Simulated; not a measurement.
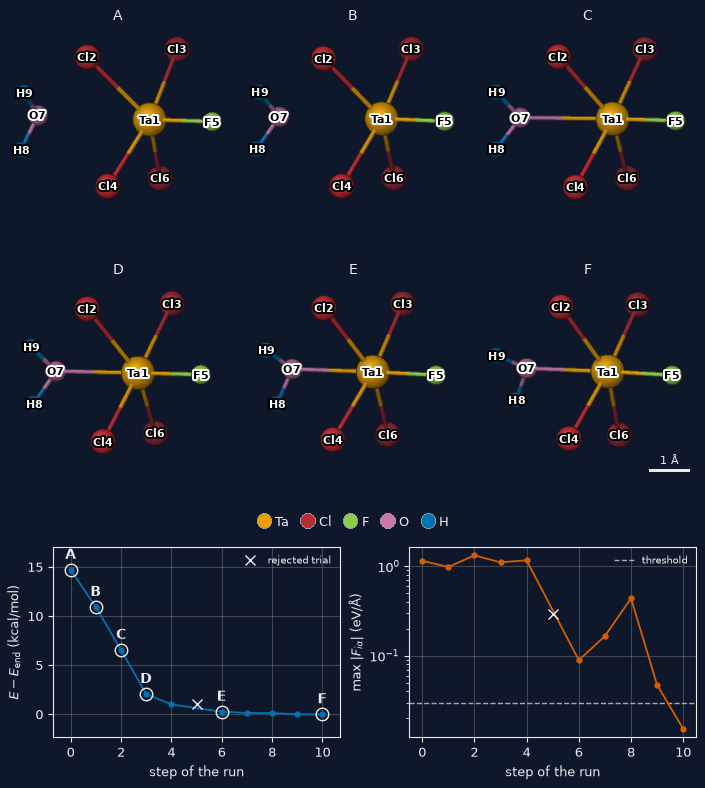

Frames of a relaxation of TaH2OCl4F, marked on the history of the run. The picture is a ball-and-stick view, seen at a tilt.

The run was meant to prepare an end point of a later path (reaction) calculation, from a guessed geometry; whether the relaxed structure still is that end point isn't judged here.

These are results of an electronic-structure code, RKS PBE/def2-SVP, not measurements. (no spin polarisation; force threshold 0.03 eV/Å; at most 50 steps)

Question: Describe the path.

Answer: Over 9 accepted moves (10 points after the start) the energy falls by 14.7 kcal/mol. Largest force component: 1.2 eV/Å at the start, 0.015 eV/Å at the end. The line search rejected the trial step at point 5 of the run, counted from 0. The atom that moves furthest after the best rigid fit is H8 (0.70 Å). By element the largest moves are H 0.70 Å, O 0.61 Å, Ta 0.32 Å, F 0.29 Å, Cl 0.29 Å. Among the contacts that change: Ta1–O7 3.202 → 2.300 Å, Ta1–H8 3.591 → 2.877 Å, Ta1–H9 3.319 → 2.875 Å, Ta1–Cl2 2.439 → 2.359 Å. New bonds form, among them: Ta1–O7 (3.20 → 2.30 Å). Among the angles between lasting bonds that change: Cl2–Ta1–Cl6 143.2° → 155.8°, Cl2–Ta1–F5 110.1° → 102.1°, H8–O7–H9 103.8° → 109.0°. Cost: 49 s on 4 threads of Arm Neoverse N1 (shared host), peak memory 0.23 GiB. From step 0 to 1: O7 moves most (0.20 Å), energy −3.78 kcal/mol. From step 1 to 2: O7 moves most (0.19 Å), energy −4.37 kcal/mol. From step 2 to 3: H8 moves most (0.20 Å), energy −4.49 kcal/mol. From step 3 to 6: H8 moves most (0.24 Å), energy −1.80 kcal/mol. From step 6 to 10: H8 moves most (0.26 Å), energy −0.26 kcal/mol.

```json
{"step": "0", "E − E(0), kcal/mol": "0.00", "largest force component, eV/Å": "1.1517", "note": ""}
{"step": "1", "E − E(0), kcal/mol": "-3.78", "largest force component, eV/Å": "0.9837", "note": ""}
{"step": "2", "E − E(0), kcal/mol": "-8.15", "largest force component, eV/Å": "1.3240", "note": ""}
{"step": "3", "E − E(0), kcal/mol": "-12.64", "largest force component, eV/Å": "1.1083", "note": ""}
{"step": "4", "E − E(0), kcal/mol": "-13.69", "largest force component, eV/Å": "1.1675", "note": ""}
{"step": "5", "E − E(0), kcal/mol": "-13.67", "largest force component, eV/Å": "0.2923", "note": "rejected"}
{"step": "6", "E − E(0), kcal/mol": "-14.44", "largest force component, eV/Å": "0.0893", "note": ""}
{"step": "7", "E − E(0), kcal/mol": "-14.56", "largest force component, eV/Å": "0.1659", "note": ""}
{"step": "8", "E − E(0), kcal/mol": "-14.57", "largest force component, eV/Å": "0.4379", "note": ""}
{"step": "9", "E − E(0), kcal/mol": "-14.70", "largest force component, eV/Å": "0.0473", "note": ""}
{"step": "10", "E − E(0), kcal/mol": "-14.70", "largest force component, eV/Å": "0.0153", "note": ""}
```

Limits of the set-up: the start holds two separate molecules, 2.6 Å apart at their closest, whose relative position is a soft coordinate and is computed without a dispersion correction.
